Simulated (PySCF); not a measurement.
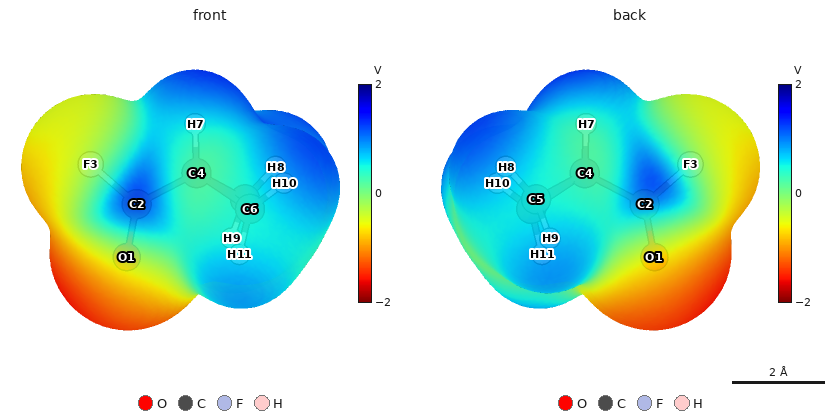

C₄H₅FO (SMILES O=C(F)C1CC1). The molecular electrostatic potential painted on the density surface at 0.002 e/bohr³, seen from the front and from behind; the colour scale runs from red (negative) to blue (positive).

Geometry: PBE0-D3(BJ)/def2-SVP.

The calculation used PBE0/def2-SVPD, SCF density, gas phase in PySCF 2.14.0.

```json
{"atom": "O", "x (Å)": "1.8305", "y (Å)": "0.0788", "z (Å)": "-1.1849"}
{"atom": "C", "x (Å)": "1.3314", "y (Å)": "0.7065", "z (Å)": "-0.3102"}
{"atom": "F", "x (Å)": "1.9494", "y (Å)": "1.7804", "z (Å)": "0.2001"}
{"atom": "C", "x (Å)": "0.0371", "y (Å)": "0.4601", "z (Å)": "0.3513"}
{"atom": "C", "x (Å)": "-0.3749", "y (Å)": "-0.9863", "z (Å)": "0.5214"}
{"atom": "C", "x (Å)": "-1.0552", "y (Å)": "-0.1537", "z (Å)": "-0.4966"}
{"atom": "H", "x (Å)": "-0.2376", "y (Å)": "1.1761", "z (Å)": "1.1275"}
{"atom": "H", "x (Å)": "-0.9040", "y (Å)": "-1.2355", "z (Å)": "1.4440"}
{"atom": "H", "x (Å)": "0.3406", "y (Å)": "-1.7351", "z (Å)": "0.1731"}
{"atom": "H", "x (Å)": "-2.0738", "y (Å)": "0.1932", "z (Å)": "-0.3088"}
{"atom": "H", "x (Å)": "-0.8028", "y (Å)": "-0.3274", "z (Å)": "-1.5456"}
```

Question: Which sites attract a positive test charge, and which a negative one?

Answer: A positive charge is drawn to the negative regions and a negative charge to the positive ones. The most negative region (about −1.5 V, or −35 kcal/mol for a unit charge) lies over O1, the most positive (about +1.3 V, or +30 kcal/mol for a unit charge) over H7, H8 and H10. O1 is a likely acceptor of a hydrogen bond.

Question: What dipole moment does the calculation give?

Answer: Its dipole moment is 3.38 D.

Cost: the TDDFT PBE0/def2-SVPD run behind this (11 atoms in its input) took 17 s on one thread of Arm Neoverse V2, with a peak memory of 0.8 GiB. The host was shared with other jobs.
